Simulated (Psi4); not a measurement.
# U-wB97X-D/def2-TZVP (core potential, sweep point 3) run of SbHCl (SMILES [Cl][SbH])

Aim: the vertical ionisation energy of SbHCl at U-wB97X-D/def2-TZVP (core potential, sweep point 3), from 2 runs. 

The calculation is run with Psi4 1.11.

## 1. The structure to begin with

The species is SbHCl (3 atoms), meant as a doublet with charge 0. As SMILES, `[Cl][SbH]`. The shape is that of a PBE0-D4/def2-TZVP optimisation.

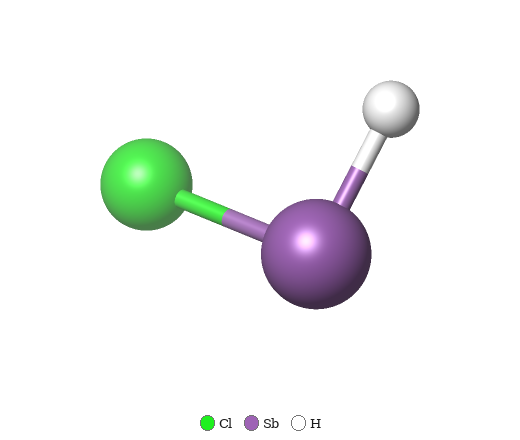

The structure, seen from a chosen angle (chlorine green, antimony purple, hydrogen white).

## 2. A single-point energy at U-wB97X-D/def2-TZVP (core potential, sweep point 3)

File clhsb.in:

```
memory 1.6 GB

molecule geom {
  0 2
  Cl     1.433600     0.355900     0.815000
  Sb    -0.627500     0.630800    -0.272300
  H     -0.817000    -1.051500    -0.556000
  symmetry c1
}

set {
  basis                def2-TZVP
  reference            uks
  puream               true
  scf_type             pk
  dft_radial_points    99
  dft_spherical_points 590
  maxiter              150
}

e, wfn = energy("wb97x-d", return_wfn=True)
```

On the command line:

```bash
$ psi4 -i clhsb.in -o clhsb.out -n 1
```

clhsb.out:

```text
[...]
    !!!  WARNING: ECP capability is in beta. Please check occupations closely.  !!!
[...]
  Running in c1 symmetry.
[...]
  Nuclear repulsion =   98.280098234391332
[...]
  Multiplicity = 2
[...]
  Nalpha       = 21
  Nbeta        = 20
[...]
    Number of basis functions: 93
[...]
   @UKS iter   1:  -700.97783730451090   -1.70180e+00   7.13768e-03 DIIS/ADIIS
[...]
   @UKS iter   9:  -701.14925087919153   -5.82058e-08   6.13439e-07 DIIS
[...]
   @S^2 Observed:                7.525986277E-01
[...]
    Orbital Energies [Eh]
    ---------------------
    Alpha Occupied:
       1A   -101.682853     2A     -9.568608     3A     -7.312720
       4A     -7.308561     5A     -7.306869     6A     -5.859505
       7A     -4.084056     8A     -4.080922     9A     -4.076499
      10A     -1.428070    11A     -1.425958    12A     -1.423365
      13A     -1.420011    14A     -1.419407    15A     -0.908569
      16A     -0.663077    17A     -0.456963    18A     -0.422723
      19A     -0.422719    20A     -0.369311    21A     -0.292980
    Alpha Virtual:
      22A      0.001818    23A      0.064716    24A      0.168734
      25A      0.175543    26A      0.182699    27A      0.222953
[...]
  @UKS Final Energy:  -701.14925087919153
   => Energetics <=
    Nuclear Repulsion Energy =             98.2800982343913319
    One-Electron Energy =               -1252.1294882161646456
    Two-Electron Energy =                 487.0255561005910181
    DFT Exchange-Correlation Energy =     -34.3251334891089144
    Empirical Dispersion Energy =          -0.0002835089003790
    VV10 Nonlocal Energy =                  0.0000000000000000
    Total Energy =                       -701.1492508791915270
[...]
 Multipole Moments:
 ------------------------------------------------------------------------------------
     Multipole            Electronic (a.u.)      Nuclear  (a.u.)        Total (a.u.)
 ------------------------------------------------------------------------------------
 L = 1.  Multiply by 2.5417464519 to convert [e a0] to [Debye]
 Dipole X            :        -35.0863839           34.1951032           -0.8912808
 Dipole Y            :          6.6110910           -6.4541366            0.1569544
 Dipole Z            :          0.0000175           -0.0000000            0.0000175
 Magnitude           :                                                    0.9049951
[...]
```

It took 10 s on 1 thread of Intel Xeon Platinum 8559C (Emerald Rapids), shared host; peak memory 0.81 GiB.

## 3. The singlet cation at the same level

File clhsb.dat:

```
memory 1600 mb

molecule geom {
  1 1
  Cl     1.433600     0.355900     0.815000
  Sb    -0.627500     0.630800    -0.272300
  H     -0.817000    -1.051500    -0.556000
  symmetry c1
}

set {
  basis def2-TZVP
  puream true
  scf_type pk
  dft_radial_points 99
  dft_spherical_points 590
}

result, w = energy('wb97x-d', return_wfn=True)
```

On the command line:

```bash
$ psi4 clhsb.dat clhsb.out -n 1
```

clhsb.out:

```text
[...]
    !!!  WARNING: ECP capability is in beta. Please check occupations closely.  !!!
[...]
  Running in c1 symmetry.
[...]
  Nuclear repulsion =   98.280098234391332
[...]
  Multiplicity = 1
[...]
  Nalpha       = 20
  Nbeta        = 20
[...]
    Number of basis functions: 93
[...]
   @RKS iter   1:  -700.76188454901842   -1.48585e+00   5.60243e-03 DIIS/ADIIS
[...]
   @RKS iter   9:  -700.83752619812992   -2.62196e-08   3.79876e-07 DIIS
[...]
    Orbital Energies [Eh]
    ---------------------
    Doubly Occupied:
       1A   -101.925715     2A     -9.808832     3A     -7.553340
       4A     -7.549403     5A     -7.545906     6A     -6.146983
       7A     -4.377340     8A     -4.366977     9A     -4.359343
      10A     -1.718714    11A     -1.716283    12A     -1.709817
      13A     -1.703188    14A     -1.700969    15A     -1.138282
      16A     -0.906076    17A     -0.688989    18A     -0.651282
      19A     -0.638225    20A     -0.598731
[...]
  @RKS Final Energy:  -700.83752619812992
   => Energetics <=
    Nuclear Repulsion Energy =             98.2800982343913319
    One-Electron Energy =               -1241.4681801216638632
    Two-Electron Energy =                 476.5286630014354614
    DFT Exchange-Correlation Energy =     -34.1778238033923927
    Empirical Dispersion Energy =          -0.0002835089003790
    VV10 Nonlocal Energy =                  0.0000000000000000
    Total Energy =                       -700.8375261981298081
[...]
 Multipole Moments:
 ------------------------------------------------------------------------------------
     Multipole            Electronic (a.u.)      Nuclear  (a.u.)        Total (a.u.)
 ------------------------------------------------------------------------------------
 L = 1.  Multiply by 2.5417464519 to convert [e a0] to [Debye]
 Dipole X            :        -35.1632461           34.1951032           -0.9681429
 Dipole Y            :          6.4219807           -6.4541366           -0.0321559
 Dipole Z            :          0.0000215           -0.0000000            0.0000215
 Magnitude           :                                                    0.9686768
[...]
```

Run time: 7.5 s. Hardware: 1 thread of Intel Xeon Platinum 8559C (Emerald Rapids), shared host; peak memory 0.81 GiB.

## 4. What came out

Level: U-wB97X-D/def2-TZVP (core potential, sweep point 3).

| quantity | value |
| --- | --- |
| doublet SbHCl: total energy | -701.14925 Eh |
| doublet SbHCl: dipole moment | 2.30 D |
| doublet SbHCl: HOMO energy (highest over α and β) | -7.97 eV |
| doublet SbHCl: LUMO energy (lowest over α and β) | -1.92 eV |
| doublet SbHCl: dispersion energy | -0.74 kJ/mol |
| doublet SbHCl: ⟨S²⟩ | 0.753 |
| singlet cation: total energy | -700.83753 Eh |
| singlet cation: HOMO energy | -16.29 eV |
| singlet cation: LUMO energy | -9.04 eV |
| singlet cation: HOMO–LUMO gap | 7.25 eV |
| singlet cation: dispersion energy | -0.74 kJ/mol |
| vertical ionisation energy (to the singlet cation) | 8.482 eV |

In words: Removing an electron at fixed nuclei costs 8.48 eV (818 kJ/mol). Only the singlet of the ionised species was computed; a triplet could lie lower.
